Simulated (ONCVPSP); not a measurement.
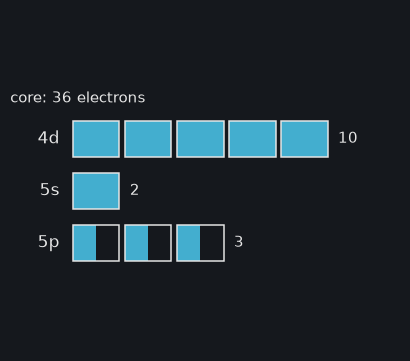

Figure 1. The valence shells of the reference configuration: a box for each of the 2l + 1 orbitals, shaded by the share of the shell that is filled, with the electron count at the right.

Run report: Te, pseudopotential generation

System: tellurium (Te, Z = 52), core [Kr], reference valence 4d10 5s2 5p3 (an ion of charge +1), valence charge 16.
Method: ONCV potential, PBE, scalar-relativistic, made with ONCVPSP 4.0.1.

## Input file
```
# ATOM AND REFERENCE CONFIGURATION
# atsym  z   nc   nv     iexc    psfile
  Te 52.00    8    3        4      upf
#
#   n    l    f
    1    0    2.00
    2    0    2.00
    2    1    6.00
    3    0    2.00
    3    1    6.00
    3    2   10.00
    4    0    2.00
    4    1    6.00
    4    2   10.00
    5    0    2.00
    5    1    3.00
#
# PSEUDOPOTENTIAL AND OPTIMIZATION
# lmax
    2
#
#   l,   rc,      ep,       ncon, nbas, qcut
    0    1.60    0.00    4    9    3.20
    1    1.65    0.00    4    9    4.60
    2    1.55    0.00    4    9    9.00
#
# LOCAL POTENTIAL
# lloc, lpopt,  rc(5),   dvloc0
    4    5    1.05    0.00
#
# VANDERBILT-KLEINMAN-BYLANDER PROJECTORs
# l, nproj, debl
    0    2    3.30
    1    1    0.40
    2    2    1.20
#
# MODEL CORE CHARGE
# icmod, fcfact, rcfact
    1    0.40    0.00
#
# LOG DERIVATIVE ANALYSIS
# epsh1, epsh2, depsh
   -3.00    5.00    0.02
#
# OUTPUT GRID
# rlmax, drl
    6.00    0.01
#
# TEST CONFIGURATIONS
# ncnf
    4
# nvcnf
#   n    l    f
    3
    4    2   10.00
    5    0    2.00
    5    1    4.00
#
    3
    4    2   10.00
    5    0    2.00
    5    1    2.00
#
    3
    4    2   10.00
    5    0    2.00
    5    1    1.00
#
    3
    4    2   10.00
    5    0    2.00
    5    1    3.50
#
```

Hardware: 1 CPU thread, shared host.

Command:
```bash
oncvpsp.x < Te.dat > Te.out
```

## The program's output (extracts)
```
ONCVPSP  (Optimized Norm-Conservinng Vanderbilt PSeudopotential)
scalar-relativistic version 4.0.1

#   n    l    f        energy (Ha)
    1    0    2.00    -1.1626919E+03
    2    0    2.00    -1.7858157E+02
    2    1    6.00    -1.6034125E+02
    3    0    2.00    -3.5805954E+01
    3    1    6.00    -2.9877343E+01
    3    2   10.00    -2.0915683E+01
    4    0    2.00    -6.3738603E+00
    4    1    6.00    -4.5370239E+00
    4    2   10.00    -1.8623316E+00
    5    0    2.00    -8.6152193E-01
    5    1    3.00    -5.0283714E-01

Reference configufation results
  iterations    26
  all-electron total energy (Ha)   -6.79412405D+03

Begin loop to  construct optimized pseudo wave functions
and semi-local pseudopoentials for all angular momenta

   Wellstate for l =  0  n =  7
     eigenvalue =   2.4385
     asymptotic potential =   2.9385
     half-point radius =  3.2086

Calculating optimized projector #   1

 for l=   0

    Fraction of norm inside rc  0.266313
    Optimizing pswf for qcut=   3.19 a_B^-1,  ecut=   5.08 Ha
    Residual kinetic energy error=  1.20D-02 Ha

    Energy error per electron        Cutoff
         Ha          eV             Ha
         0.01000     0.27211        5.33
         0.00100     0.02721       15.84
         0.00010     0.00272       46.79
         0.00001     0.00027       74.77

Calculating optimized projector #   2

 for l=   0

    Fraction of norm inside rc  0.079868
    Optimizing pswf for qcut=   3.19 a_B^-1,  ecut=   5.08 Ha
    Residual kinetic energy error=  1.30D-01 Ha

    Energy error per electron        Cutoff
         Ha          eV             Ha
         0.01000     0.27211       15.86
         0.00100     0.02721      105.39
         0.00010     0.00272      124.49
         0.00001     0.00027      161.47

Calculating optimized projector #   1

 for l=   1

    Fraction of norm inside rc  0.151105
    Optimizing pswf for qcut=   4.59 a_B^-1,  ecut=  10.54 Ha
    Residual kinetic energy error=  1.98D-03 Ha

    Energy error per electron        Cutoff
         Ha          eV             Ha
         0.01000     0.27211        3.41
         0.00100     0.02721       37.51
         0.00010     0.00272       97.79
         0.00001     0.00027      128.70

WARNING wellstate: negative energy specified for n= 5 l=  2
WARNING scattering state with energy  0.25000000
WARNING will be used for the first projector

   Wellstate for l =  2  n =  5
     eigenvalue =   0.2500
     asymptotic potential =   0.7500
     half-point radius =  2.8996

Calculating optimized projector #   1

 for l=   2

    Fraction of norm inside rc  0.919540
    Optimizing pswf for qcut=   8.99 a_B^-1,  ecut=  40.44 Ha
    Residual kinetic energy error=  4.71D-05 Ha

    Energy error per electron        Cutoff
         Ha          eV             Ha
         0.01000     0.27211       29.30
         0.00100     0.02721       34.53
         0.00010     0.00272       38.93
         0.00001     0.00027       95.09

Calculating optimized projector #   2

 for l=   2

    Fraction of norm inside rc  0.081029
    Optimizing pswf for qcut=   8.99 a_B^-1,  ecut=  40.44 Ha
    Residual kinetic energy error=  3.65D-05 Ha

    Energy error per electron        Cutoff
         Ha          eV             Ha
         0.01000     0.27211       26.64
         0.00100     0.02721       33.27
         0.00010     0.00272       38.27
         0.00001     0.00027       53.79

Construct Vanderbilt / Kleinmman-Bylander projectors

B matrix Hermiticity error, ll=   0
   1   2   -2.6382E-04

  Orthonormal projector coefficients  1.7323E+01  2.8587E+00

B matrix Hermiticity error, ll=   2
   1   2    3.2205E-04

  Orthonormal projector coefficients -1.0091E+01 -1.4693E+00

Model core correction analysis
  based on d2Exc/dn_idn_j

d2excae - all-electron derivatives

   -2.472107D-02   -4.421677D-03   -1.898559D-03
   -5.615629D-03   -5.597822D-03   -2.226913D-03
   -2.823179D-03   -2.905521D-03   -1.222056D-03

d2excps - pseudofunction derivatives with no core correction

   -3.897286D-02   -5.825362D-03   -2.469732D-03
   -7.255919D-03   -6.516027D-03   -2.644003D-03
   -3.577661D-03   -3.457456D-03   -1.417537D-03

rms 2nd derivative error    4.830799E-03

Polynomial model core charge

d2excps - pseudofunction derivatives with core correction

   -2.621664D-02   -4.844125D-03   -2.083143D-03
   -6.037790D-03   -5.470830D-03   -2.231074D-03
   -3.007624D-03   -2.909821D-03   -1.195374D-03

rms 2nd derivative error    5.455240E-04

Pseudoatom total energy  -94.181837

Diagnostic tests using Vanderbilt-Kleinman-Bylander pseudopotentials
  1 or more projectors used as specified by nproj input data

   l    rcore       rmatch      e in        delta e   norm test  slope test

   0   1.6029055   1.6515731  -0.8615219  -0.0000009   1.0000632   1.0000352
   0   1.6029055   1.6515731   2.4384781   0.0000075   1.0003847   1.0003847

   1   1.6515731   1.7017185  -0.5028371   0.0000055   1.0000116   1.0000026

   2   1.5556719   1.6029055  -1.8623316  -0.0000099   1.0002551   1.0002685
   2   1.5556719   1.6029055   0.2500000   0.0000218   1.0003986   1.0003986

 Testing for bound ghosts
   n   l    E NL Schr. Eq   E Basis Diag.   E Cutoff

       0                       -4.551544    134.77  WARNING - GHOST(-)
   1   0       -0.861523       -0.856223    134.77

       1                       -3.411162    109.78  WARNING - GHOST(-)
   2   1       -0.502832       -0.483717    109.78

   3   2       -1.862342       -1.862331    183.82

 Testing for highly-localized positive-energy ghosts
       l    <radius>/rc     E Basis Diag.   E Cutoff

Test configuration 0

   n   l     f        eae           eps        diff
   1   0  2.0000-1162.69189848
   2   0  2.0000 -178.58157394
   2   1  6.0000 -160.34125294
   3   0  2.0000  -35.80595409
   3   1  6.0000  -29.87734254
   3   2 10.0000  -20.91568308
   4   0  2.0000   -6.37386034
   4   1  6.0000   -4.53702394
   4   2 10.0000   -1.86233163   -1.86234154   -9.91D-06
   5   0  2.0000   -0.86152193   -0.86152284   -9.09D-07
   5   1  3.0000   -0.50283714   -0.50283166    5.47D-06

    Total energies and differences
      AE_ref= -6.79412405D+03  AE_tst= -6.79412405D+03  dif=  0.00D+00
      PS_ref= -9.41818372D+01  PS_tst= -9.41818372D+01  dif=  4.26D-14
      PSP excitation error= -4.26D-14

Test configuration 1

   n   l     f        eae           eps        diff
   1   0  2.0000-1162.35542702
   2   0  2.0000 -178.24669001
   2   1  6.0000 -160.00617970
   3   0  2.0000  -35.47180848
   3   1  6.0000  -29.54318162
   3   2 10.0000  -20.58152409
   4   0  2.0000   -6.04114043
   4   1  6.0000   -4.20445660
   4   2 10.0000   -1.53071796   -1.53229956   -1.58D-03
   5   0  2.0000   -0.55523108   -0.55535805   -1.27D-04
   5   1  4.0000   -0.21877984   -0.21884628   -6.64D-05

    Total energies and differences
      AE_ref= -6.79412405D+03  AE_tst= -6.79448158D+03  dif= -3.58D-01
      PS_ref= -9.41818372D+01  PS_tst= -9.45394970D+01  dif= -3.58D-01
      PSP excitation error=  1.28D-04

Test configuration 2

   n   l     f        eae           eps        diff
   1   0  2.0000-1163.08063762
   2   0  2.0000 -178.96723614
   2   1  6.0000 -160.72726474
   3   0  2.0000  -36.19016583
   3   1  6.0000  -30.26158127
   3   2 10.0000  -21.29992836
   4   0  2.0000   -6.75512185
   4   1  6.0000   -4.91791573
   4   2 10.0000   -2.24124864   -2.23868462    2.56D-03
   5   0  2.0000   -1.20225398   -1.20209345    1.61D-04
   5   1  2.0000   -0.81967105   -0.81958111    8.99D-05

    Total energies and differences
      AE_ref= -6.79412405D+03  AE_tst= -6.79346532D+03  dif=  6.59D-01
      PS_ref= -9.41818372D+01  PS_tst= -9.35229838D+01  dif=  6.59D-01
      PSP excitation error= -1.21D-04

Test configuration 3

   n   l     f        eae           eps        diff
   1   0  2.0000-1163.51337061
   2   0  2.0000 -179.39520717
   2   1  6.0000 -161.15576470
   3   0  2.0000  -36.61586663
   3   1  6.0000  -30.68732196
   3   2 10.0000  -21.72568818
   4   0  2.0000   -7.17609758
   4   1  6.0000   -5.33824560
   4   2 10.0000   -2.65840698   -2.65242525    5.98D-03
   5   0  2.0000   -1.56894548   -1.56873123    2.14D-04
   5   1  1.0000   -1.16154976   -1.16153494    1.48D-05

    Total energies and differences
      AE_ref= -6.79412405D+03  AE_tst= -6.79247682D+03  dif=  1.65D+00
      PS_ref= -9.41818372D+01  PS_tst= -9.25343050D+01  dif=  1.65D+00
      PSP excitation error= -3.05D-04

Test configuration 4

   n   l     f        eae           eps        diff
   1   0  2.0000-1162.51637775
   2   0  2.0000 -178.40701909
   2   1  6.0000 -160.16658473
   3   0  2.0000  -35.63184961
   3   1  6.0000  -29.70322902
   3   2 10.0000  -20.74156979
   4   0  2.0000   -6.20064089
   4   1  6.0000   -4.36390426
   4   2 10.0000   -1.68980471   -1.69073012   -9.25D-04
   5   0  2.0000   -0.70331934   -0.70339318   -7.38D-05
   5   1  3.5000   -0.35603809   -0.35607632   -3.82D-05

    Total energies and differences
      AE_ref= -6.79412405D+03  AE_tst= -6.79433835D+03  dif= -2.14D-01
      PS_ref= -9.41818372D+01  PS_tst= -9.43962011D+01  dif= -2.14D-01
      PSP excitation error=  6.42D-05
```

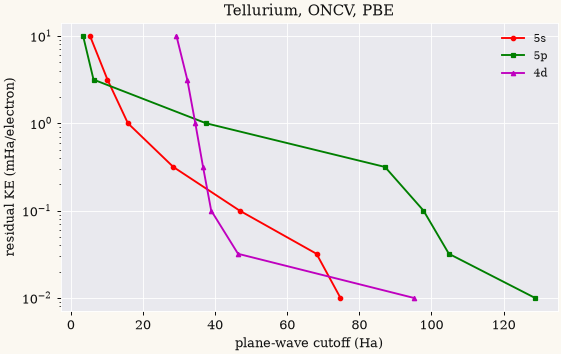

Figure 2. Residual kinetic energy of the pseudo-waves (the first of each channel, and further valence shells) beyond the plane-wave cutoff, as the generator prints it.

- Cutoffs for 1 mHa per electron: 5p: 38 Ha; 4d: 35 Ha; 5s: 16 Ha.
- Cutoffs for the occupied states: 38 Ha for 1 mHa and 98 Ha for 0.1 mHa per electron. The first is set by 5p. The potential isn't sound: its ghost test gives GHOST(-) flagged for s at -123.9 eV, p at -92.8 eV; no localised positive-energy state flagged.

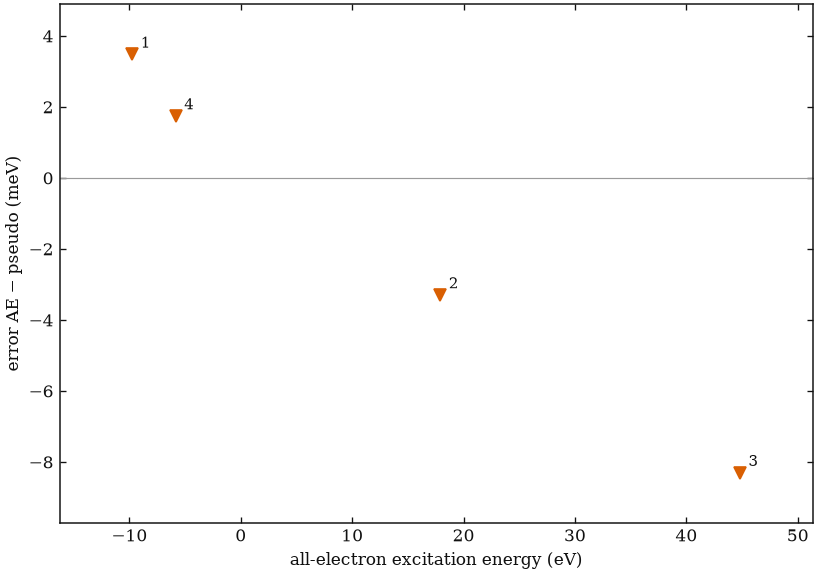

Figure 3. Errors, all-electron minus pseudo, of the energies of valence configurations relative to the unpolarised reference 4d10 5s2 5p3. Points: 1 = 4d10 5s2 5p4; 2 = 4d10 5s2 5p2; 3 = 4d10 5s2 5p1; 4 = 4d10 5s2 5p3.5.

- Worst configuration: 4d10 5s2 5p1 (charge +3): the error is -8.3 meV on an all-electron energy of +44.82 eV relative to the reference, or 0.019 %.
- Configurations within 10 meV and within 50 meV: 4 and 4 of 4.
- Errors in meV: 4d10 5s2 5p4: +3.5; 4d10 5s2 5p2: -3.3; 4d10 5s2 5p1: -8.3; 4d10 5s2 5p3.5: +1.7.

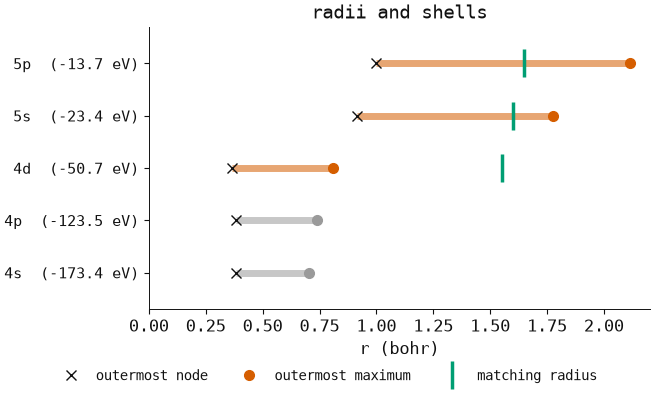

Figure 4. Outer shells of the all-electron reference atom: each bar runs from the outermost node (or the nucleus) to the outermost maximum of u(r); the tick is the radius chosen for the pseudo-wave. Shells without a tick have no pseudo-wave of their own. Levels, nodes and maxima are from ld1.x, scalar-relativistic.

- Radii against the shells: 4d: 1.55 bohr, outside the maximum; 5s: 1.60 bohr, between node and maximum; 5p: 1.65 bohr, between node and maximum.

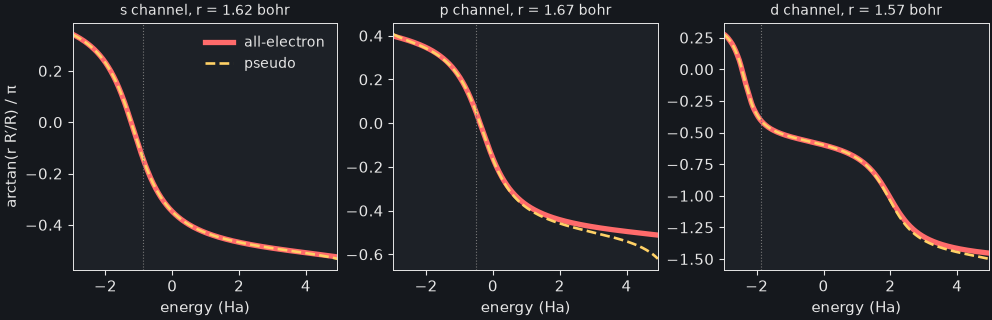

Figure 5. Unwrapped phase arctan(r R′/R) in units of π against energy, all-electron (solid) and pseudo (dashed); the pseudo phase is matched to the all-electron one at the reference energy. Here R(r) is the radial function. The dotted line marks the reference energy of the channel. Not drawn: f: not judged.

- Poles, where the radial function vanishes at the test radius: s: all-electron at 3.5 Ha, pseudo at 3.5 Ha; p: all-electron at 4.2 Ha, pseudo at 3.0 Ha; d: all-electron at -1.4 Ha, pseudo at -1.4 Ha.
- Ghost states: the plot shows none: the two phases stay within 0.35 rad of each other in all channels drawn. The separate test gives: GHOST(-) flagged for s at -123.9 eV, p at -92.8 eV; no localised positive-energy state flagged. The bound ghosts lie below the range of the plot.
- Range over which the phases agree within 0.05 rad: s: over the whole range drawn; p: up to about 1.8 Ha; d: up to about 1.8 Ha.

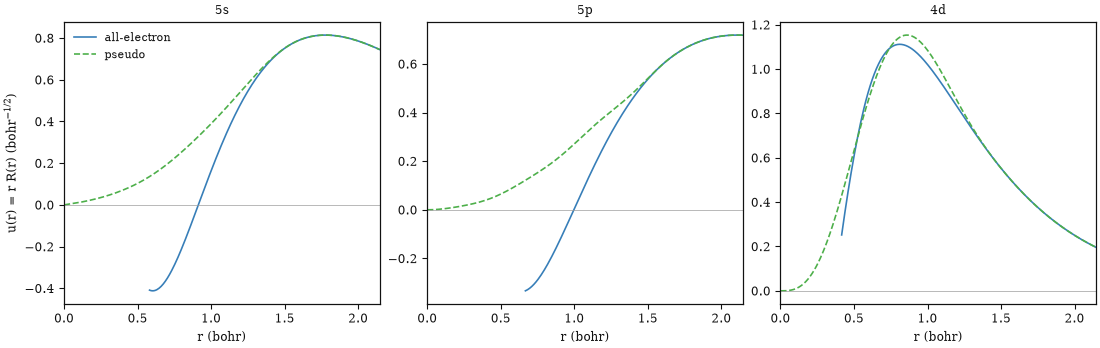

Figure 6. Pseudo-waves (dashed) against the all-electron radial functions (solid). The innermost oscillations of some all-electron curves aren't drawn. Reference configuration 4d10 5s2 5p3.

- Matching radii: 5s at 1.60 bohr; 5p at 1.65 bohr; 4d at 1.55 bohr. The curves merge smoothly, so the plot gives these only roughly.
- Nodes of the pseudo-waves: 5s has no node; 5p has no node; 4d has no node.

## Results in brief

- outcome: generated, with a ghost state
- cutoffs needed: 38 Ha and 98 Ha (the cutoffs at which the residual kinetic energy of the hardest occupied pseudo-wave falls to 1 and 0.1 mHa per electron)
- ghost test: GHOST(-) flagged for s at -123.9 eV, p at -92.8 eV; no localised positive-energy state flagged
- largest excitation error: -8.3 meV (all-electron minus pseudo) for 4d10 5s2 5p1, out of 4 test configurations
- rms error of d²Exc/dni dnj: 4.83 mHa without and 0.55 mHa with the model core
- range over which the phases arctan(r R′/R) at the test radius agree within 0.05 rad (a looser test near the poles than one of phase shifts): s: over the whole range computed; p: up to about 1.8 Ha; d: up to about 1.8 Ha; f: not judged, local potential alone
- wall time: 4.5 s

## Remarks

The potential has a bound ghost state, so it can't be used as it stands. Warnings of the program, in the generation or the tests: wellstate: negative energy specified for n= 5 l= 2.
